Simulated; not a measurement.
## Single-point calculation, with input and output: Al₄CN₄

- system: Al₄CN₄ (slab, 9 atoms in the cell)
- method: DFT, PBE, dispersion d3bj, plane waves, PAW, PAW set soft_1, spin-polarised

Figures and captions count atoms from 1; the log counts them from 0 in places.

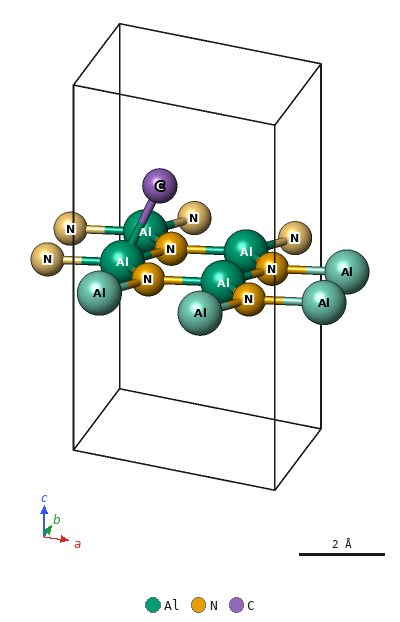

**Figure 1.** The input geometry (ball-and-stick view of the cell of the calculation, with the vacuum cut short, seen slightly off an axis; neighbours outside the cell are drawn fainter). An atom can appear more than once, as a periodic image. Near neighbours in the periodic cell (some may lie outside the picture): Al has 1 C at 2.11 Å and 3 N at 1.80 Å; Al has 3 N at 1.80 Å; N has 3 Al at 1.80 Å; C has 1 Al at 2.11 Å.

## Results in brief

```csv
quantity,value
outcome,converged
electrons treated,36
free energy,−3937.8383 eV
Fermi energy,−1.943 eV
gap on the k-point mesh,0.31 eV
net moment of the cell,2.00 μB
integrated absolute moment,2.05 μB
largest force (length of the vector),0.966 eV/Å
hardware,"1 thread of Arm Neoverse V1, 24 GiB of memory available, shared host"
wall time,56 s
peak memory,0.72 GiB
```

Settings chosen away from the usual ones: scf.n_extra_bands set to 8; basis.ecutwfc removed. Notes on the run: the state was not tested for a lower one.

## Input
```yaml
crystal:
  lattice:
    - [6.242170092, 0.0, 0.0]
    - [-3.121085046, 5.4058778744, 0.0]
    - [0.0, 0.0, 15.5]
  atoms:
    - { symbol: Al, position: [0.1666666667, 0.3333333334, 0.2580645161] }
    - { symbol: Al, position: [0.1666666667, 0.8333333334, 0.2580645161] }
    - { symbol: Al, position: [0.6666666667, 0.3333333334, 0.2580645161] }
    - { symbol: Al, position: [0.6666666667, 0.8333333334, 0.2580645161] }
    - { symbol: "N", position: [0.3333333333, 0.1666666667, 0.2580645161] }
    - { symbol: "N", position: [0.3333333333, 0.6666666667, 0.2580645161] }
    - { symbol: "N", position: [0.8333333333, 0.1666666667, 0.2580645161] }
    - { symbol: "N", position: [0.8333333333, 0.6666666667, 0.2580645161] }
    - { symbol: C, position: [0.3333333333, 0.4166666667, 0.3812065255], spin: 2.0 }
kpoints:
  mp_grid: { grid: [6, 6, 1] }
hamiltonian:
  xc: pbe
  pseudopotentials: { kind: paw, paw: { folder: soft_1 } }
  dispersion: d3bj
scf:
  occupations: { method: gaussian, width: 0.05 }
  n_extra_bands: 8
output:
  forces: true
  eigenvalues: true
magnetization:
  spin_polarized: true
efield:
  axis: 3
  dipole_correction: true
  ramp_width: 0.04
```

Launched with:
```bash
dft run input.yaml --threads 1 --pin off --max-ram 3072MiB --backend cpu --events-out ev --progress --plain --runs-dir out
```

## Output
```
Warning: the band count 26 (scf.n_extra_bands) hosts the net moment |M| = 2.0000 μB (N_el = 36) but caps the reachable moment at 2·n_bands − N_el = 16.0000 μB, below the 28 bands that the automatic rule leaves for it — a moment growing past the seed, or the majority channel's smearing tail, pins there with fewer empty majority states than that count leaves; raise or omit scf.n_extra_bands unless the cap is intended
scf.n_extra_bands = 8 over 18 filled bands (N_el = 36.0): the run solves 26 bands
Engine: dft, aarch64-unknown-linux-gnu
Pseudopotentials: kind: paw
Pseudopotential: Al, paw, valence charge 3, recommended cutoff 420 eV (normal), [file]
Pseudopotential: N, paw, valence charge 5, recommended cutoff 420 eV (normal), [file]
Pseudopotential: C, paw, valence charge 4, recommended cutoff 420 eV (normal), [file]
Functional definition: PBE
  parameter kappa = 0.804
  parameter beta = 0.06672455060314922
  exchange = pbe_x(kappa = kappa, mu = beta*pi^2/3)
  correlation = pbe_c(beta = beta)
Crystal: 9 atoms, lattice volume = 523.038 Å³
Basis set: ecut = 420 eV, 10251 PW (Γ), exchange–correlation on 90×90×216 points (8 copies of the dense FFT grid, shifted against one another)
Bands: 26, of which v1, the nominal top of the filled ones, is band 18 counted from 1 (17 counted from 0)
Symmetry: 2 space group operations
k-points: 13 of 36 (time reversal used)
Non-local potential: Al, projectors of the file, l = 0: 2, l = 1: 2, l = 2: 1
Non-local potential: N, projectors of the file, l = 0: 2, l = 1: 2, l = 2: 1
Non-local potential: C, projectors of the file, l = 0: 2, l = 1: 2, l = 2: 1
PAW form: soft (Blöchl's): semilocal exchange-correlation on the pseudo side does not see the compensation charge
PAW one-centre angular grid: Al, 110 points (default); XC on 64 Gauss nodes
PAW one-centre angular grid: N, 110 points (default); XC on 64 Gauss nodes
PAW one-centre angular grid: C, 110 points (default); XC on 64 Gauss nodes
Initial density: superposition of atomic densities (neutral atoms: chi_scale 0, normalization atom)
Starting moments: Σ|m| = 2 μB on 1 of 9 sites
Initial wavefunctions: pseudopotential atomic-orbital guess
Functional: x = pbe(κ = 0.804, μ = 0.2195149727645171), c = pbe(β = 0.06672455060314922)
SCF iter   1: F=—  HF=-3952.779086 eV  |F-HF|=—  |Δ(HF+E_count)|=         —  Δρ=4.43e-2 (↑4.43e-2 ↓4.18e-2)  dr2=5.28e1  dr2_m=2.04e-1  M=2.000 μB ∫|m|=2.009 μB  β_m=0.30  ethr=3.10e-3  p=-0.000 e·Å  D=-1.13e-6 V/Å  ΔV_dip=0.00 eV  dr2_dipole=2.05e-2  V_vac-E_F(+/−)=7.41/7.41 eV  ⟨swp⟩=8.5  Hψ=4087  notcnv=0
efield: sawtooth ramp at fractional position 0.7996 (placed from the atoms, in the widest stretch of the axis that holds none; the zero of the levels goes with the place), width 0.0400; the density the first Hamiltonian is built on has a dipole p = -0.000 e·Å; the dipole correction subtracts the counter field D = -1.13e-6 V/Å, which shifts the + side's vacuum level by +0.00 eV against the − side's; the planar-averaged density in the ramp window peaks in size at 1.7e-6 e/Å³
preconditioner: auto → Resta (q_TF=auto, 1.747 Å⁻¹)  ε∞=1.8  [insulator: Δε(μ)=0.361 eV  Ē_g=9.792 eV  σ=0.050 eV  W_gap=1.00  n_scr=50 (ndim 8)  ℏωp=8.6 eV  f_vac=0.627  D(μ)=0.00/eV (n_scr^D=0)  ε∞_Penn≈1.8  vacuum switching on, ρ_ref=7.0e-3 e/Å³]
spin=Collinear: Resta preconditioning applied to the charge; magnetization (m = ρ↑ − ρ↓) channel mixes plain (no charge-response kernel on spin).
SCF iter   2: F=—  HF=-3939.200660 eV  |F-HF|=—  |Δ(HF+E_count)|=    1.36e1  Δρ=1.44e-2 (↑1.44e-2 ↓1.27e-2)  dr2=4.93e0  dr2_m=5.63e-2  M=2.000 μB ∫|m|=2.112 μB  β_m=1.00  ethr=3.10e-3  p=0.054 e·Å  D=1.87e-2 V/Å  ΔV_dip=-0.29 eV  dr2_dipole=1.06e-1  V_vac-E_F(+/−)=6.31/6.60 eV  ⟨swp⟩=3.6  Hψ=1950  notcnv=0  defer=77  κ⁻¹=1.0e0(r=1)
SCF iter   3: F=—  HF=-3938.108666 eV  |F-HF|=—  |Δ(HF+E_count)|=    1.09e0  Δρ=9.02e-3 (↑9.02e-3 ↓8.41e-3)  dr2=1.17e0  dr2_m=1.32e-2  M=2.000 μB ∫|m|=2.063 μB  β_m=0.30  ethr=3.10e-3  p=-0.132 e·Å  D=-4.56e-2 V/Å  ΔV_dip=0.71 eV  dr2_dipole=1.44e-3  V_vac-E_F(+/−)=5.54/4.83 eV  ⟨swp⟩=2.9  Hψ=1478  notcnv=0  defer=77  κ⁻¹=4.3e-2(r=2)
SCF iter   4: F=—  HF=-3937.887757 eV  |F-HF|=—  |Δ(HF+E_count)|=   2.21e-1  Δρ=5.46e-3 (↑5.46e-3 ↓5.35e-3)  dr2=3.65e-1  dr2_m=5.67e-3  M=2.000 μB ∫|m|=2.064 μB  β_m=0.30  ethr=3.10e-3  p=-0.174 e·Å  D=-6.01e-2 V/Å  ΔV_dip=0.93 eV  dr2_dipole=8.40e-4  V_vac-E_F(+/−)=5.17/4.24 eV  ⟨swp⟩=1.9  Hψ=828  notcnv=0  defer=78  κ⁻¹=5.0e-3(r=3)
SCF iter   5: F=—  HF=-3937.824281 eV  |F-HF|=—  |Δ(HF+E_count)|=   6.35e-2  Δρ=1.28e-3 (↑1.28e-3 ↓1.03e-3)  dr2=1.48e-2  dr2_m=3.06e-3  M=2.000 μB ∫|m|=2.059 μB  β_m=0.30  ethr=1.01e-3  p=-0.224 e·Å  D=-7.76e-2 V/Å  ΔV_dip=1.20 eV  dr2_dipole=4.90e-5  V_vac-E_F(+/−)=4.86/3.66 eV  ⟨swp⟩=4.0  Hψ=1286  notcnv=0  defer=78  κ⁻¹=3.2e-4(r=4)
SCF iter   6: F=—  HF=-3937.831357 eV  |F-HF|=—  |Δ(HF+E_count)|=   7.08e-3  Δρ=7.49e-4 (↑6.63e-4 ↓7.49e-4)  dr2=2.37e-3  dr2_m=1.72e-3  M=2.000 μB ∫|m|=2.058 μB  β_m=0.30  ethr=4.11e-5  p=-0.227 e·Å  D=-7.85e-2 V/Å  ΔV_dip=1.22 eV  dr2_dipole=1.57e-4  V_vac-E_F(+/−)=4.85/3.63 eV  ⟨swp⟩=2.7  Hψ=1186  notcnv=0  defer=78  κ⁻¹=1.9e-5(r=5)
SCF iter   7: F=—  HF=-3937.834478 eV  |F-HF|=—  |Δ(HF+E_count)|=   3.12e-3  Δρ=6.87e-4 (↑6.87e-4 ↓4.41e-4)  dr2=1.94e-3  dr2_m=1.33e-3  M=2.000 μB ∫|m|=2.054 μB  β_m=0.30  ethr=6.60e-6  p=-0.238 e·Å  D=-8.24e-2 V/Å  ΔV_dip=1.28 eV  dr2_dipole=9.46e-5  V_vac-E_F(+/−)=4.87/3.59 eV  ⟨swp⟩=2.0  Hψ=1027  notcnv=0  defer=78  κ⁻¹=6.2e-6(r=6)
SCF iter   8: F=—  HF=-3937.835934 eV  |F-HF|=—  |Δ(HF+E_count)|=   1.46e-3  Δρ=4.29e-4 (↑4.29e-4 ↓4.14e-4)  dr2=8.32e-5  dr2_m=8.27e-4  M=2.000 μB ∫|m|=2.053 μB  β_m=0.30  ethr=5.39e-6  p=-0.237 e·Å  D=-8.21e-2 V/Å  ΔV_dip=1.27 eV  dr2_dipole=5.98e-7  V_vac-E_F(+/−)=4.87/3.59 eV  ⟨swp⟩=2.5  Hψ=1091  notcnv=0  defer=78  κ⁻¹=7.5e-7(r=7)
SCF iter   9: F=—  HF=-3937.836759 eV  |F-HF|=—  |Δ(HF+E_count)|=   8.25e-4  Δρ=3.74e-4 (↑3.74e-4 ↓3.25e-4)  dr2=2.00e-5  dr2_m=5.83e-4  M=2.000 μB ∫|m|=2.052 μB  β_m=1.20  ethr=2.31e-7  p=-0.238 e·Å  D=-8.23e-2 V/Å  ΔV_dip=1.28 eV  dr2_dipole=3.35e-7  V_vac-E_F(+/−)=4.86/3.58 eV  ⟨swp⟩=2.0  Hψ=1058  notcnv=0  defer=78
Mixer restart at iter 9: flushing history
spin-set hold released at iteration 9 (site moments contracting): the magnetisation degrees of freedom join the quasi-Newton model from the next iteration; the mixer history was flushed
SCF iter  10: F=—  HF=-3937.838115 eV  |F-HF|=—  |Δ(HF+E_count)|=   1.36e-3  Δρ=1.77e-4 (↑1.77e-4 ↓7.86e-5)  dr2=7.41e-5  dr2_m=6.97e-5  M=2.000 μB ∫|m|=2.048 μB  β_m=1.20  ethr=5.55e-8  p=-0.238 e·Å  D=-8.22e-2 V/Å  ΔV_dip=1.27 eV  dr2_dipole=9.81e-7  V_vac-E_F(+/−)=4.85/3.58 eV  ⟨swp⟩=3.2  Hψ=1452  notcnv=0  defer=78  κ⁻¹=1.0e0(r=1)
density mixer auto → broyden: gapped, with many states about μ (density of states about μ 0.38 of a free-electron gas's, 50 screened modes)
SCF iter  11: F=—  HF=-3937.838265 eV  |F-HF|=—  |Δ(HF+E_count)|=   1.50e-4  Δρ=6.40e-5 (↑6.40e-5 ↓5.51e-5)  dr2=3.07e-5  dr2_m=4.02e-6  M=2.000 μB ∫|m|=2.045 μB  β_m=1.20  ethr=5.55e-8  p=-0.237 e·Å  D=-8.20e-2 V/Å  ΔV_dip=1.27 eV  dr2_dipole=1.44e-6  V_vac-E_F(+/−)=4.85/3.57 eV  ⟨swp⟩=2.5  Hψ=1192  notcnv=0  defer=78  κ⁻¹=2.6e-1(r=2)
SCF iter  12: F=—  HF=-3937.838296 eV  |F-HF|=—  |Δ(HF+E_count)|=   3.09e-5  Δρ=4.26e-5 (↑4.26e-5 ↓3.76e-5)  dr2=1.63e-5  dr2_m=3.47e-7  M=2.000 μB ∫|m|=2.045 μB  β_m=1.20  ethr=5.55e-8  p=-0.238 e·Å  D=-8.22e-2 V/Å  ΔV_dip=1.27 eV  dr2_dipole=1.27e-7  V_vac-E_F(+/−)=4.85/3.57 eV  ⟨swp⟩=2.3  Hψ=936  notcnv=0  defer=78  κ⁻¹=1.8e-2(r=3)
SCF iter  13: F=—  HF=-3937.838339 eV  |F-HF|=—  |Δ(HF+E_count)|=   4.32e-5  Δρ=1.38e-5 (↑1.17e-5 ↓1.38e-5)  dr2=1.88e-6  dr2_m=9.17e-8  M=2.000 μB ∫|m|=2.045 μB  β_m=1.20  ethr=4.51e-8  p=-0.238 e·Å  D=-8.24e-2 V/Å  ΔV_dip=1.28 eV  dr2_dipole=2.58e-8  V_vac-E_F(+/−)=4.85/3.57 eV  ⟨swp⟩=2.0  Hψ=952  notcnv=0  defer=78  κ⁻¹=3.2e-3(r=4)
SCF iter  14: F=—  HF=-3937.838345 eV  |F-HF|=—  |Δ(HF+E_count)|=   6.03e-6  Δρ=3.29e-6 (↑3.29e-6 ↓3.02e-6)  dr2=1.49e-7  dr2_m=1.01e-9  M=2.000 μB ∫|m|=2.045 μB  β_m=1.20  ethr=5.23e-9  p=-0.238 e·Å  D=-8.24e-2 V/Å  ΔV_dip=1.28 eV  dr2_dipole=4.78e-10  V_vac-E_F(+/−)=4.85/3.57 eV  ⟨swp⟩=2.0  Hψ=1053  notcnv=0  defer=78  κ⁻¹=4.8e-4(r=5)
SCF iter  15: F=-3937.838346 eV  HF=-3937.838346 eV  |F-HF|=3.38e-8  |Δ(HF+E_count)|=   3.69e-7  Δρ=1.30e-6 (↑1.29e-6 ↓1.30e-6)  dr2=2.42e-8  dr2_m=6.62e-10  M=2.000 μB ∫|m|=2.045 μB  ethr=2.78e-10  p=-0.238 e·Å  D=-8.24e-2 V/Å  ΔV_dip=1.28 eV  dr2_dipole=2.00e-10  V_vac-E_F(+/−)=4.85/3.57 eV  ⟨swp⟩=17.2  Hψ=4650  notcnv=0
SCF 1 converged in 15 iterations: F = -3937.838346 eV  dr2 = 2.42e-8
  greatest PAW one-centre occupation: 0.802 electrons in one spin orbital (limit 2), on the N atom at site 5 (counted from 0), in its partial waves of l = 0
```

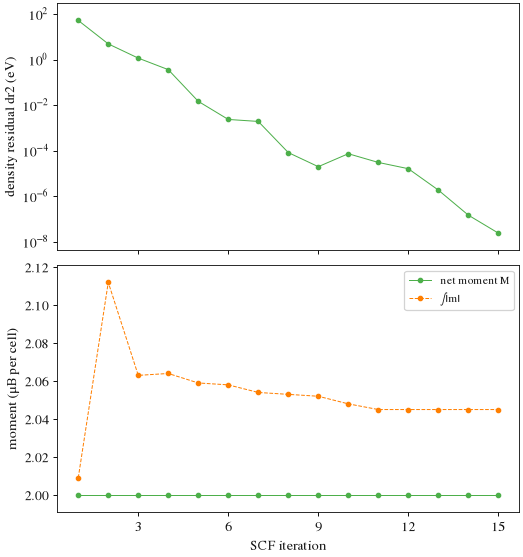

**Figure 2.** Convergence of the self-consistent field: density residual dr2 and magnetic moment against the SCF iteration. The residual comes down, with one marked jump up, by a factor of about 4, at step 10. The net moment stays at 2.0 μB per cell.

```
this state was not tested for a lower state beside it, because the mixer in use, unlike msr1, does not test its closes by its own steps (another_mixer; see scf.mixing.algorithm and scf.lower_state_search)
SCF converged after 15 iterations
Magnetization: 2.0000 μB (19.0000 up, 17.0000 down)
Absolute magnetization: 2.0457 μB (∫|ρ↑−ρ↓|, with the PAW one-centre terms)
Spin contamination: 0.0136 ħ² per cell (⟨S²⟩ above its minimum at these occupations)
Per-site moments (μB) at R_I (Å): [(0.01036732761094141, 0.7433082076564655), (0.005510809863061673, 0.7433082076564655), (0.0003469080689528182, 0.7433082076564655), (0.0003469080689527417, 0.7433082076564655), (0.03200991525444046, 0.7433082076564655), (0.032009915254440434, 0.7433082076564657), (0.024406861760893253, 0.7433082076564655), (0.02493572833743976, 0.7433082076564655), (1.11672405385691, 0.8706490821543016)]
Free energy (F): -3937.838346 eV
Harris-Foulkes:  -3937.838346 eV  (|F-HF|=3.38e-8)
Internal energy: -3937.838346 eV  (E = F + TS)
E sigma→0 (E₀):  -3937.838346 eV
Entropy (-TS):   -0.000000 eV (-0.000 meV/atom)
Fermi energy:    -1.942821 eV
Dipole field:    D = -0.082415 V/Å  (p = -0.238221 e·Å, saw-weighted, corrected)
Work function:   Φ+ = 4.8467 eV   Φ− = 3.5693 eV
Levels:          The Fermi level and band energies are counted from a zero that moves with the ramp; work functions are not
--- Per-component energies (eV) ---
  E_band       = -299.113506
  E_kinetic    = 687.923361
  E_local      = -7372.352326  (includes V_loc(G=0)·N_el)
  E_nonlocal   = 208.257160
  E_hartree    = 3376.825936
  E_xc         = -432.870201
  E_vxc        = -471.345266  (∫ρ·V_xc dr)
  E_paw        = -2490.545235  (= ΣΔE_a)
  E_vpaw       = -103.068298  (= ΣTr[D̂ρ^β])
  E_aug_tail   = 0.003503  (compensation charges beyond the density's cutoff)
  E_efield     = 0.009817  (sawtooth field / dipole correction)
  E_vefield    = -2.182658  (∫n·V_field dr)
  E_ewald      = 2085.815680
  E_disp       = -0.906039  (pairwise vdW)
  E_smearing   = -0.000000  (= −TS)
  E_closure    = 0.000000  (closes the sum)
  Σ components = -3937.838346   (vs F -3937.838346, Δ=0.00e0)
--- Forces (eV/Å), atoms counted from 1 ---
  atom   1  Al    -0.33575735    -0.19384960     0.88446268
  atom   2  Al    -0.36742665    -0.21213388     0.13242776
  atom   3  Al     0.28831318     0.21571637     0.28836223
  atom   4  Al     0.33097244     0.14182836     0.28836223
  atom   5  N      0.35221264    -0.42957512    -0.47833129
  atom   6  N     -0.19591665     0.51981266    -0.47833129
  atom   7  N     -0.25043313    -0.14458764    -0.37438645
  atom   8  N      0.12313605     0.07109263    -0.26373416
  atom   9  C      0.05487537     0.03168231     0.00116905
  max |Σ_I F_I| component: 2.41e-5 eV/Å
--- Band table (eV; the first three rows and the last of 26) ---
  k-point 0 ↑: bands = ["-17.5776", "-16.3021", "-16.1053", "-15.8887", "-12.0302", "-8.6416", "-8.4915", "-8.4209", "-5.7717", "-5.4264", "-5.2864", "-5.1780", "-4.8069", "-4.4918", "-4.4278", "-4.2947", "-4.0883", "-3.2714", "-2.5811", "-1.5076", "-0.3326", "1.5191", "1.7180", "2.0068", "2.1629", "2.3061"]
  k-point 1 ↑: bands = ["-17.5038", "-16.3832", "-16.1072", "-15.9427", "-11.9938", "-8.5102", "-8.3437", "-8.2339", "-5.7784", "-5.6119", "-5.5002", "-5.1784", "-4.9161", "-4.7791", "-4.5275", "-4.3374", "-4.1131", "-3.2567", "-2.4595", "-1.5648", "-0.0727", "1.6496", "1.8662", "2.0708", "2.2899", "2.4302"]
  k-point 2 ↑: bands = ["-17.2942", "-16.6316", "-16.1111", "-16.0213", "-11.9257", "-8.1825", "-8.0412", "-7.6335", "-6.1974", "-6.0503", "-5.6933", "-5.5878", "-5.0645", "-5.0109", "-4.6741", "-4.4326", "-4.1627", "-3.2105", "-2.2315", "-1.6906", "0.5175", "1.8476", "1.9596", "2.1548", "2.4489", "2.7487"]
  k-point 12 ↓: bands = ["-17.0717", "-16.6386", "-16.2697", "-15.8787", "-10.1014", "-7.7062", "-7.5594", "-6.8616", "-6.5648", "-6.4286", "-6.1775", "-5.1372", "-5.0397", "-4.8172", "-4.6727", "-4.6570", "-3.8145", "-1.1612", "-0.6827", "-0.3584", "1.2095", "1.2715", "2.3204", "2.3970", "2.8127", "2.9181"]
```

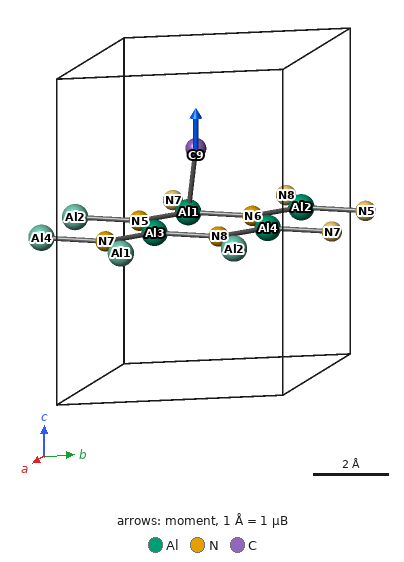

**Figure 3.** Magnetic moments of the sites as blue arrows (ball-and-stick view of the cell of the calculation, with the vacuum cut short, seen slightly off an axis; neighbours outside the cell are drawn fainter; atoms are numbered from 1 in the order of the input); small moments hardly show. The run is collinear, so the axis drawn is arbitrary. Site moments: C9 (1.12 μB). They are counted near the atoms and needn't add up to the moment of the cell.

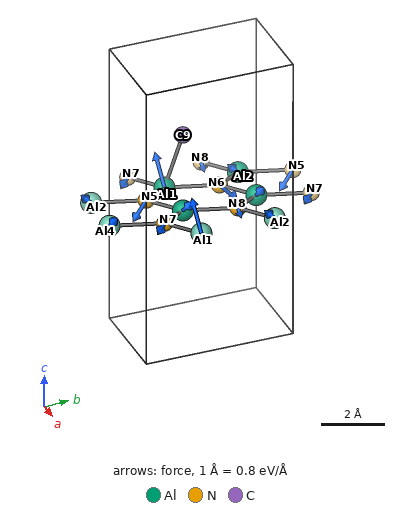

**Figure 4.** Forces on the atoms as blue arrows (ball-and-stick view of the cell of the calculation, with the vacuum cut short, seen slightly off an axis; neighbours outside the cell are drawn fainter; atoms are numbered from 1 in the order of the input); the smallest are left out. The largest act on Al1 (0.97 eV/Å); N5, N6 (0.73 eV/Å); N7 (0.47 eV/Å); Al3, Al4 (0.46 eV/Å), among others. The geometry is not a stationary point of this energy.
